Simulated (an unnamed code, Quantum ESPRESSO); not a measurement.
# Conductance against width: a Al chain with one bond drawn out, part 3 of 5

Aim: how the conductance falls as the barrier grows, for a Al chain with one bond drawn out.

Quantum ESPRESSO 7.5; plane-wave DFT, LDA, GBRV ultrasoft pseudopotentials; cross-check by the unnamed code with PAW datasets.

So far. Step 2 (SCF with pw.x, 0.3 Å): The run needed 23 iterations to bring the estimated error under 1e-07 Ry; the largest force on any atom, held or free, is 1.37 eV/Å.

## Step 4: The same in the unnamed code, 0.3 Å

As a check, the same structure is run in the unnamed code.

Level of this step: plane-wave DFT, LDA, unnamed-code PAW (unnamed code).

Input file input.yaml:

```yaml
crystal:
  lattice:
    - [7.5, 0.0, 0.0]
    - [0.0, 7.5, 0.0]
    - [0.0, 0.0, 29.1]
  atoms:
    - { symbol: Al, position: [0.5, 0.5, 0.0] }
    - { symbol: Al, position: [0.5, 0.5, 0.0824742268] }
    - { symbol: Al, position: [0.5, 0.5, 0.1649484536] }
    - { symbol: Al, position: [0.5, 0.5, 0.2474226804] }
    - { symbol: Al, position: [0.5, 0.5, 0.3298969072] }
    - { symbol: Al, position: [0.5, 0.5, 0.412371134] }
    - { symbol: Al, position: [0.5, 0.5, 0.5051546392] }
    - { symbol: Al, position: [0.5, 0.5, 0.587628866] }
    - { symbol: Al, position: [0.5, 0.5, 0.6701030928] }
    - { symbol: Al, position: [0.5, 0.5, 0.7525773196] }
    - { symbol: Al, position: [0.5, 0.5, 0.8350515464] }
    - { symbol: Al, position: [0.5, 0.5, 0.9175257732] }
kpoints:
  mp_grid: { grid: [1, 1, 4] }
hamiltonian:
  xc: lda
scf:
  occupations: { method: fermi_dirac, width: 0.1 }
  convergence: { dr2_threshold: 1.0e-08 }
output:
  transmission:
    leads: [[0, 1]]
    e_range: [-2.0, 2.0]
    de: 0.05
    kmesh: [1, 1]
    reduced_basis: true
  write_potential: true
  write_density: true
  volumetric_format: npy
```

On the command line:

```console
> dft run input.yaml --threads 4 --pin off --max-ram 8192MiB --backend cpu --events-out ev --progress --plain --runs-dir out
```

Numbers of over 12 decimals in the logs are rounded to 6 here.

The log of the run:

```text
Engine: dft, aarch64-unknown-linux-gnu
Pseudopotentials: kind: paw
Pseudopotential: Al, paw, valence charge 3, recommended cutoff 420 eV (normal), Al.paw
Functional definition: SPW92
  exchange = slater_x
  correlation = pw_c
Crystal: 12 atoms, lattice volume = 1636.875 Å³
Basis set: ecut = 420 eV, 32017 PW (Γ)
Bands: 30, of which v1, the nominal top of the filled ones, is band 18 counted from 1 (17 counted from 0)
Symmetry: 16 space group operations
Space group: P4/mmm (ITA 123), of the structure as read, at distance tolerance 1.2e-4 Å
k-points: 3 of 4
Non-local potential: Al, projectors of the file, l = 0: 2, l = 1: 2, l = 2: 1
PAW form: soft (Blöchl's): semilocal exchange-correlation on the pseudo side does not see the compensation charge
PAW frozen core: Al, regenerated for the run's functional, and the local potential with it (the file was generated under x = pbe(κ = 0.804, μ = 0.219515), c = pbe(β = 0.066725))
PAW one-centre angular grid: Al, 110 points (default); XC on 64 Gauss nodes
Initial density: superposition of atomic densities (neutral atoms: chi_scale 0, normalization atom), corrected by the library's trained network
Initial wavefunctions: pseudopotential atomic-orbital guess
Functional: x = slater, c = lda
SCF iter   1: F=—  HF=-6128.340760 eV  |F-HF|=—  |Δ(HF+E_count)|=         —  Δρ=1.97e-3  dr2=5.67e-1  ethr=1.77e-3  ⟨swp⟩=7.3  Hψ=514  notcnv=0
preconditioner: auto → LDOS  [metal: Δε(μ)=0.064 eV  Ē_g=4.054 eV  σ=0.100 eV  W_gap=0.16  n_scr=84 (ndim 8)  ℏωp=5.5 eV  f_vac=0.471  D(μ)=16.92/eV (n_scr^D=84)  β→1.0]
SCF iter   2: F=—  HF=-6128.335262 eV  |F-HF|=—  |Δ(HF+E_count)|=   5.50e-3  Δρ=6.26e-4  dr2=4.60e-2  ethr=1.57e-3  ⟨swp⟩=1.0  Hψ=114  notcnv=0
SCF iter   3: F=—  HF=-6128.334058 eV  |F-HF|=—  |Δ(HF+E_count)|=   1.20e-3  Δρ=1.70e-4  dr2=3.20e-3  ethr=1.28e-4  ⟨swp⟩=1.0  Hψ=90  notcnv=0
SCF iter   4: F=—  HF=-6128.333920 eV  |F-HF|=—  |Δ(HF+E_count)|=   1.39e-4  Δρ=4.27e-5  dr2=1.41e-4  ethr=8.89e-6  ⟨swp⟩=2.3  Hψ=123  notcnv=0
SCF iter   5: F=—  HF=-6128.333923 eV  |F-HF|=—  |Δ(HF+E_count)|=   3.63e-6  Δρ=1.13e-5  dr2=1.17e-5  ethr=3.91e-7  ⟨swp⟩=1.7  Hψ=104  notcnv=0
SCF iter   6: F=—  HF=-6128.333924 eV  |F-HF|=—  |Δ(HF+E_count)|=   1.25e-6  Δρ=3.37e-6  dr2=7.85e-7  ethr=3.26e-8  ⟨swp⟩=3.3  Hψ=176  notcnv=0
SCF iter   7: F=—  HF=-6128.333822 eV  |F-HF|=—  |Δ(HF+E_count)|=   1.02e-4  Δρ=1.18e-6  dr2=1.06e-7  ethr=2.18e-9  ⟨swp⟩=1.0  Hψ=90  notcnv=0
SCF iter   8: F=-6128.333822 eV  HF=-6128.333822 eV  |F-HF|=4.50e-9  |Δ(HF+E_count)|=   4.42e-9  Δρ=2.99e-7  dr2=7.11e-9  ethr=2.78e-11  ⟨swp⟩=5.3  Hψ=314  notcnv=0
SCF 1 converged in 8 iterations: F = -6128.333822 eV  dr2 = 7.11e-9
  greatest PAW one-centre occupation: 0.495 electrons in one spin orbital (limit 2), on the Al atom at site 6 (counted from 0), in its partial waves of l = 0
transmission: 36 of 216 steps passed
transmission: 72 of 216 steps passed
[...]
transmission: 216 of 216 steps passed
WARN: The output density's exchange-correlation potential varies sharply where the density is thin. Do not read a vacuum level from v_tot or v_xc, or from such a field of the output density. On a cell that repeats whose density bears no net charge and no dipole along the vacuum's axis use v_es (v_loc + v_h of the components); under efield.dipole_correction with no amplitude use v_es + v_field, which holds any externa [...]
SCF converged after 8 iterations
Free energy (F): -6128.333822 eV
Harris-Foulkes:  -6128.333822 eV  (|F-HF|=4.50e-9)
Internal energy: -6127.762776 eV  (E = F + TS)
E sigma→0 (E₀):  -6128.048299 eV
Entropy (-TS):   -0.571046 eV (-47.587 meV/atom)
Fermi energy:    -2.626738 eV
--- Per-component energies (eV) ---
  E_band       = -204.832504
  E_kinetic    = 230.921095
  E_local      = -888.441064  (includes V_loc(G=0)·N_el)
  E_nonlocal   = 141.350244
  E_hartree    = 330.745125
  E_xc         = -433.739398
  E_vxc        = -301.482441  (∫ρ·V_xc dr)
  E_paw        = -5319.766644  (= ΣΔE_a)
  E_vpaw       = -48.669421  (= ΣTr[D̂ρ^β])
  E_aug_tail   = -0.000045  (compensation charges beyond the density's cutoff)
  E_ewald      = -189.500689
  E_core_change = 0.668598  (= ΣΔE_core)
  E_smearing   = -0.571046  (= −TS)
  E_closure    = -0.000000  (closes the sum)
  Σ components = -6128.333822   (vs F -6128.333822, Δ=0.00e0)
--- Band table (eV) ---
  k-point 0: bands = [... 14 lower, -2.8719, -2.8719, -2.8426, -2.8426, -2.3897, -2.3897, -2.3359, -2.3359, ... 8 higher]
  k-point 1: bands = [... 14 lower, -2.9297, -2.9297, -2.7643, -2.7643, -2.5180, -2.5180, -2.1882, -2.1882, ... 8 higher]
  k-point 2: bands = [... 14 lower, -2.9708, -2.9708, -2.6676, -2.6676, -2.6348, -2.6348, -2.0305, -2.0305, ... 8 higher]
--- Transmission ---
  basis      : 497 plane waves across, 36 finite elements along
  points     : 1, standing for a mesh of 1 x 1
  energies   : 81 from -2.000000 to 2.000000 eV about the Fermi level, 0.050000 eV apart; the leads are filled to 0.000000 eV, and channels, transmission and decay are at 0.000000 eV
  crystal 0  : Al1, at the sites [0, 1], period 2.4000 Å, over 28.80 Å; its Hamiltonian steps by up to 3.7 meV
    offset         : up to 0.0000 Å between an atom of the period and one for which it stands
    channels       : 2.000000e0 a spin
    conductance    : none, the energies end too early or step too widely for 300 K: set another output.transmission.e_range or a lower de, or, where they end at an eighth of basis.ecutwfc, a higher one
  junction   : crystal 0 to crystal 0, -0.50 to 26.20 Å
    transmission   : 1.913367e0 a spin
    error estimate : 6.429181e-5 a spin from the reduction of the transverse basis, at the most 5.688563e-4 at -0.400000 eV
    conductance    : none, the energies end too early or step too widely for 300 K: set another output.transmission.e_range or a lower de, or, where they end at an eighth of basis.ecutwfc, a higher one
```

Wall time 23 s (4 threads of Arm Neoverse V1, shared host); peak memory 1.4 GiB; 82 s of CPU time.

Read from the output:

- free energy: -6128.3338 eV
- energy at zero smearing: -6128.0483 eV
- smearing term TS: 0.5710 eV
- Fermi energy: -2.627 eV
- symmetry operations: 16
- transmission at the Fermi level, one spin: 1.913
- step of the lead's Hamiltonian over a period: 3.7 meV

Per spin. The transmission by energy, zero at the Fermi level:

```tsv
energy (eV)	transmission
-2.000	0.986
-1.800	0.993
-1.600	0.999
-1.400	0.997
-1.200	0
-1.000	0
-0.800	0
-0.600	0
-0.400	1.01
-0.200	1.87
0.000	1.91
0.200	1.88
0.400	1.85
0.600	1.83
0.800	2.00
1.000	2.47
1.200	2.60
1.400	2.67
1.600	2.71
1.800	2.74
2.000	2.76
```

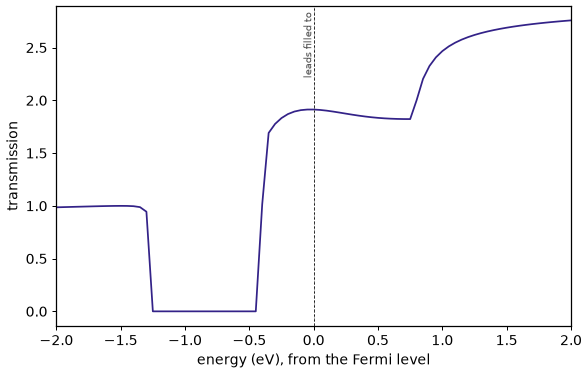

Transmission against energy.

Per spin. Open channels against energy, zero at the Fermi level:

```tsv
energy (eV)	open channels
-2.0000	1
-1.7500	1
-1.5000	1
-1.2500	0
-1.0000	0
-0.7500	0
-0.5000	0
-0.2500	2
0.0000	2
0.2500	2
0.5000	2
0.7500	2
1.0000	3
1.2500	3
1.5000	3
1.7500	3
2.0000	3
```

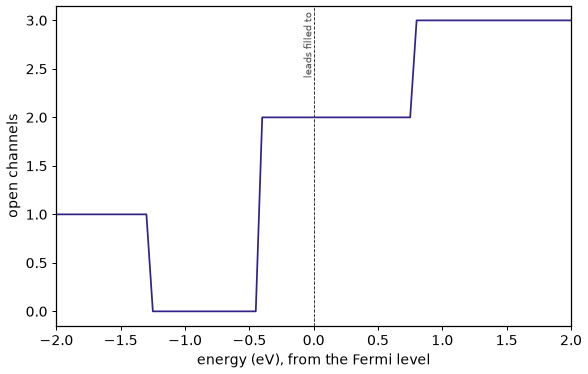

Open channels against energy.

The unnamed code finds T = 1.91 against pwcond's 1.94.

## Step 5: Ground state, 0.8 Å

Level of this step: plane-wave DFT, LDA, GBRV ultrasoft pseudopotentials (Quantum ESPRESSO 7.5).

Input file j1.scf.in:

```
&control
  prefix = 'j1.scf'
  outdir = './out'
  pseudo_dir = './pseudo'
  calculation = 'scf'
  tprnfor = .true.
/
&system
  ibrav = 0
  nat = 12
  ntyp = 1
  ecutwfc = 34
  ecutrho = 170
  occupations = 'smearing'
  smearing = 'mv'
  degauss = 0.01
/
&electrons
  conv_thr = 1e-07
  mixing_beta = 0.25
  electron_maxstep = 120
  mixing_mode = 'local-TF'
/
ATOMIC_SPECIES
  Al  26.9815  al_lda_v1.uspp.F.UPF
CELL_PARAMETERS angstrom
  7.50000000000000 0.00000000000000 0.00000000000000
  0.00000000000000 7.50000000000000 0.00000000000000
  0.00000000000000 0.00000000000000 29.60000000000000
ATOMIC_POSITIONS crystal
  Al  0.500000000000 0.500000000000 0.000000000000
  Al  0.500000000000 0.500000000000 0.081081081081
  Al  0.500000000000 0.500000000000 0.162162162162
  Al  0.500000000000 0.500000000000 0.243243243243
  Al  0.500000000000 0.500000000000 0.324324324324
  Al  0.500000000000 0.500000000000 0.405405405405
  Al  0.500000000000 0.500000000000 0.513513513514
  Al  0.500000000000 0.500000000000 0.594594594595
  Al  0.500000000000 0.500000000000 0.675675675676
  Al  0.500000000000 0.500000000000 0.756756756757
  Al  0.500000000000 0.500000000000 0.837837837838
  Al  0.500000000000 0.500000000000 0.918918918919
K_POINTS automatic
  1 1 3 0 0 0
```

On the command line:

```console
> OMP_NUM_THREADS=1 mpirun -n 4 pw.x -nk 1 -in j1.scf.in > j1.scf.out
```

The log of the run:

```text
[banner, memory and clock lines left out]
Program PWSCF v.7.5 starts
[...]
Message from routine setup:
[...]
number of electrons       =        36.00
     number of Kohn-Sham states=           22
     kinetic-energy cutoff     =      34.0000  Ry
     charge density cutoff     =     170.0000  Ry
[...]
number of k points=     2  Marzari-Vanderbilt smearing, width (Ry)=  0.0100
[...]
Dense  grid:   420693 G-vectors     FFT dimensions: (  60,  60, 240)
[...]
negative rho (up, down):  1.101E-06 0.000E+00
     Starting wfcs are   48 randomized atomic wfcs
[...]
negative rho (up, down):  4.581E-08 0.000E+00
[...]
estimated scf accuracy    <       0.91557245 Ry
[...]
negative rho (up, down):  8.116E-04 0.000E+00
[...]
estimated scf accuracy    <       0.63496540 Ry
[...]
estimated scf accuracy    <       0.07210535 Ry
[...]
negative rho (up, down):  2.123E-05 0.000E+00
[...]
estimated scf accuracy    <       0.06895268 Ry
[...]
negative rho (up, down):  5.442E-04 0.000E+00
[...]
estimated scf accuracy    <       0.15569494 Ry
[...]
negative rho (up, down):  2.010E-04 0.000E+00
[...]
estimated scf accuracy    <       0.13418958 Ry
[...]
negative rho (up, down):  5.622E-05 0.000E+00
[...]
estimated scf accuracy    <       0.02441599 Ry
[...]
negative rho (up, down):  4.135E-07 0.000E+00
[...]
estimated scf accuracy    <       0.02080847 Ry
[...]
negative rho (up, down):  7.048E-06 0.000E+00
[...]
estimated scf accuracy    <       0.03453489 Ry
[...]
negative rho (up, down):  2.759E-06 0.000E+00
[...]
estimated scf accuracy    <       0.00848530 Ry
[...]
negative rho (up, down):  4.758E-08 0.000E+00
[...]
estimated scf accuracy    <       0.00821400 Ry
[...]
negative rho (up, down):  4.822E-08 0.000E+00
[...]
estimated scf accuracy    <       0.01284599 Ry
[...]
negative rho (up, down):  3.186E-08 0.000E+00
[...]
estimated scf accuracy    <       0.00983415 Ry
[...]
negative rho (up, down):  5.098E-07 0.000E+00
[...]
estimated scf accuracy    <       0.01378397 Ry
[...]
negative rho (up, down):  1.845E-06 0.000E+00
[...]
estimated scf accuracy    <       0.00786528 Ry
[...]
negative rho (up, down):  1.462E-06 0.000E+00
[...]
estimated scf accuracy    <       0.00177923 Ry
[...]
negative rho (up, down):  5.044E-06 0.000E+00
[...]
estimated scf accuracy    <       0.00157916 Ry
[...]
negative rho (up, down):  2.425E-06 0.000E+00
[...]
estimated scf accuracy    <       0.00150507 Ry
[...]
negative rho (up, down):  2.989E-06 0.000E+00
[...]
estimated scf accuracy    <       0.00049087 Ry
[...]
negative rho (up, down):  2.785E-06 0.000E+00
[...]
estimated scf accuracy    <       0.00061820 Ry
[...]
negative rho (up, down):  4.924E-06 0.000E+00
[...]
estimated scf accuracy    <       0.00017879 Ry
[...]
negative rho (up, down):  6.857E-06 0.000E+00
[...]
estimated scf accuracy    <       0.00021573 Ry
[...]
negative rho (up, down):  9.625E-06 0.000E+00
[...]
estimated scf accuracy    <       0.00016789 Ry
[...]
negative rho (up, down):  1.452E-05 0.000E+00
[...]
estimated scf accuracy    <       0.00010378 Ry
[...]
negative rho (up, down):  2.593E-05 0.000E+00
[...]
estimated scf accuracy    <       0.00005875 Ry
[...]
negative rho (up, down):  1.821E-05 0.000E+00
[...]
estimated scf accuracy    <       0.00002702 Ry
[...]
negative rho (up, down):  1.838E-05 0.000E+00
[...]
estimated scf accuracy    <       0.00000112 Ry
[...]
negative rho (up, down):  1.764E-05 0.000E+00
[...]
estimated scf accuracy    <       0.00000988 Ry
[...]
negative rho (up, down):  1.730E-05 0.000E+00
[...]
estimated scf accuracy    <       0.00000301 Ry
[...]
negative rho (up, down):  1.744E-05 0.000E+00
[...]
estimated scf accuracy    <       0.00000185 Ry
[...]
negative rho (up, down):  1.783E-05 0.000E+00
[...]
estimated scf accuracy    <       0.00000087 Ry
[...]
negative rho (up, down):  1.829E-05 0.000E+00
[...]
estimated scf accuracy    <       0.00000044 Ry
[...]
negative rho (up, down):  1.762E-05 0.000E+00
[...]
the Fermi energy is    -2.6775 ev
!    total energy              =     -77.72749278 Ry
     estimated scf accuracy    <       0.00000002 Ry
     smearing contrib. (-TS)   =       0.00277829 Ry
     internal energy E=F+TS    =     -77.73027106 Ry
[...]
one-electron contribution =     -40.15539398 Ry
     hartree contribution      =      24.27882035 Ry
     xc contribution           =     -47.84902167 Ry
     ewald contribution        =     -14.00467576 Ry
     convergence has been achieved in  33 iterations
     negative rho (up, down):  1.762E-05 0.000E+00
[...]
Total force =     0.091214     Total SCF correction =     0.000090
[...]
```

This step gave:

```
free energy  : -1057.5364 eV
Fermi energy : -2.678 eV
```

## Step 6: The open system, 0.8 Å

Input file j1.cond.in:

```
&inputcond
  outdir = './out'
  prefixt = 'j1.scf'
  tran_file = 'j1.cond.dat'
  bdl = 0.6400000000
  bds = 3.9466666667
  ikind = 1
  ewind = 4.0
  epsproj = 1e-05
  nz1 = 7
  energy0 = 2.0
  denergy = -0.1
/
1
  0.00000000 0.00000000 1.00000000
41
```

On the command line:

```console
> OMP_NUM_THREADS=1 mpirun -n 4 pwcond.x -in j1.cond.in > j1.cond.out
```

The log of the run:

```text
[banner, memory and clock lines left out]
Program PWCOND v.7.5 starts
[citation notice left out]

[...]
./out/j1.scf.save/

[...]
negative rho (up, down):  1.762E-05 0.000E+00
     Reading collected, re-writing distributed wavefunctions

===== INPUT FILE containing all the regions =====

     GEOMETRY:

     lattice parameter (alat)  =      14.1729  a.u.
     the volume                =   11235.9769 (a.u.)^3
     the cross section         =     200.8724 (a.u.)^2
     l of the unit cell        =       3.9467 (alat)
[...]
T_tot    -0.30000      0.15071E+01
   T_tot    -0.40000      0.63443E-02
   T_tot    -0.50000      0.00000E+00
   T_tot    -0.60000      0.00000E+00
   T_tot    -0.70000      0.00000E+00
   T_tot    -0.80000      0.00000E+00
   T_tot    -0.90000      0.00000E+00
   T_tot    -1.00000      0.00000E+00
   T_tot    -1.10000      0.00000E+00
   T_tot    -1.20000      0.00000E+00
   T_tot    -1.30000      0.11121E+01
   T_tot    -1.40000      0.17503E+01
   T_tot    -1.50000      0.17656E+01
   T_tot    -1.60000      0.17470E+01
   T_tot    -1.70000      0.17165E+01
   T_tot    -1.80000      0.16797E+01
   T_tot    -1.90000      0.16397E+01
   T_tot    -2.00000      0.15985E+01

[...]
```

Numbers from this step:

```
transmission at the Fermi level, one spin : 1.536
conductance                               : 1.536 G₀
```

Per spin. Transmission against energy, zero at the Fermi level:

```tsv
energy (eV)	transmission
-2.00	0.799
-1.70	0.858
-1.50	0.883
-1.40	0.875
-1.10	0
-0.80	0
-0.50	0
-0.20	1.12
0.00	1.54
0.20	1.22
0.50	1.05
0.80	1.06
1.10	1.26
1.40	1.54
1.70	1.74
2.00	1.85
```

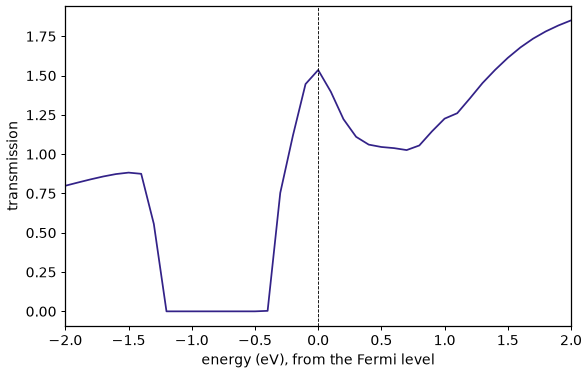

Transmission, plotted against energy.

T goes from 1.94 to 1.54, a factor of 1.3.

## Step 7: The same in the unnamed code, 0.8 Å

Level of this step: plane-wave DFT, LDA, unnamed-code PAW (unnamed code).

Input file input.yaml:

```yaml
crystal:
  lattice:
    - [7.5, 0.0, 0.0]
    - [0.0, 7.5, 0.0]
    - [0.0, 0.0, 29.6]
  atoms:
    - { symbol: Al, position: [0.5, 0.5, 0.0] }
    - { symbol: Al, position: [0.5, 0.5, 0.0810810811] }
    - { symbol: Al, position: [0.5, 0.5, 0.1621621622] }
    - { symbol: Al, position: [0.5, 0.5, 0.2432432432] }
    - { symbol: Al, position: [0.5, 0.5, 0.3243243243] }
    - { symbol: Al, position: [0.5, 0.5, 0.4054054054] }
    - { symbol: Al, position: [0.5, 0.5, 0.5135135135] }
    - { symbol: Al, position: [0.5, 0.5, 0.5945945946] }
    - { symbol: Al, position: [0.5, 0.5, 0.6756756757] }
    - { symbol: Al, position: [0.5, 0.5, 0.7567567568] }
    - { symbol: Al, position: [0.5, 0.5, 0.8378378378] }
    - { symbol: Al, position: [0.5, 0.5, 0.9189189189] }
kpoints:
  mp_grid: { grid: [1, 1, 4] }
hamiltonian:
  xc: lda
scf:
  occupations: { method: fermi_dirac, width: 0.1 }
  convergence: { dr2_threshold: 1.0e-08 }
output:
  transmission:
    leads: [[0, 1]]
    e_range: [-2.0, 2.0]
    de: 0.05
    kmesh: [1, 1]
    reduced_basis: true
  write_potential: true
  write_density: true
  volumetric_format: npy
  elf: true
```

On the command line:

```console
> dft run input.yaml --threads 4 --pin off --max-ram 8192MiB --backend cpu --events-out ev --progress --plain --runs-dir out
```

The log of the run:

```text
[...]
Crystal: 12 atoms, lattice volume = 1665.000 Å³
Basis set: ecut = 420 eV, 32579 PW (Γ)
Bands: 30, of which v1, the nominal top of the filled ones, is band 18 counted from 1 (17 counted from 0)
Symmetry: 16 space group operations
[...]
k-points: 3 of 4
[...]
k-point 2: bands = [... 14 lower, -2.9356, -2.9356, -2.6847, -2.6847, -2.5934, -2.5934, -2.3024, -2.0953, ... 8 higher]
--- Transmission ---
  basis      : 497 plane waves across, 37 finite elements along
  points     : 1, standing for a mesh of 1 x 1
[...]
channels       : 2.000000e0 a spin
[...]
junction   : crystal 0 to crystal 0, -0.50 to 26.70 Å
    transmission   : 1.339232e0 a spin
[...]
[key lines of the parts left out:]
SCF converged after 10 iterations
Free energy (F): -6127.542759 eV
Fermi energy:    -2.626997 eV
```

Run time: 29 s. Hardware: 4 threads; peak memory 1.4 GiB.

Numbers from this step:

* free energy: -6127.5428 eV
* energy at zero smearing: -6127.2136 eV
* smearing term TS: 0.6583 eV
* Fermi energy: -2.627 eV
* transmission at the Fermi level, one spin: 1.339
* step of the lead's Hamiltonian over a period: 8 meV

Per spin. Table of transmission by energy, zero at the Fermi level:

```tsv
energy (eV)	transmission
-2.0000	0.776
-1.7500	0.824
-1.5000	0.878
-1.3500	0.905
-1.2500	0
-1.0000	0
-0.7500	0
-0.5000	0
-0.2500	0.919
0.0000	1.34
0.2500	1.18
0.5000	1.06
0.7500	1.04
1.0000	1.31
1.2500	1.50
1.5000	1.64
1.7500	1.75
2.0000	1.84
```

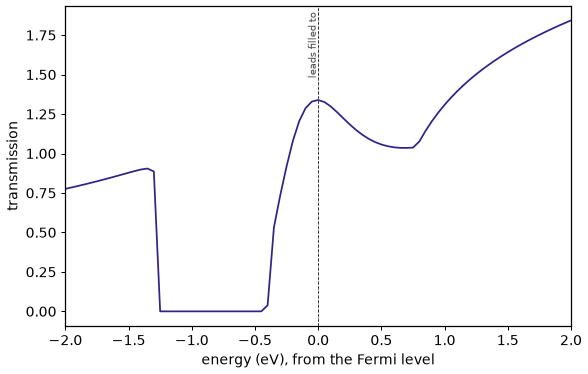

Transmission, plotted against energy.

The unnamed code finds T = 1.34 against pwcond's 1.54.

(Continued in part 4 of 5.)

[Logs are printed without paths, hosts, clocks, repeated set-up lines and the standing remarks that a program may print on its own settings, such as how far it seeks lower states.]

[Hosts, paths, dates, database ids (printed as entryN), source tags and the programs' standing remarks are cut or masked in the printed files.]

[Maps of the electrostatic potential energy from the unnamed code leave out the sawtooth potential of an applied field or a dipole correction, so their vacuum need not be flat; planar profiles and work functions include it.]
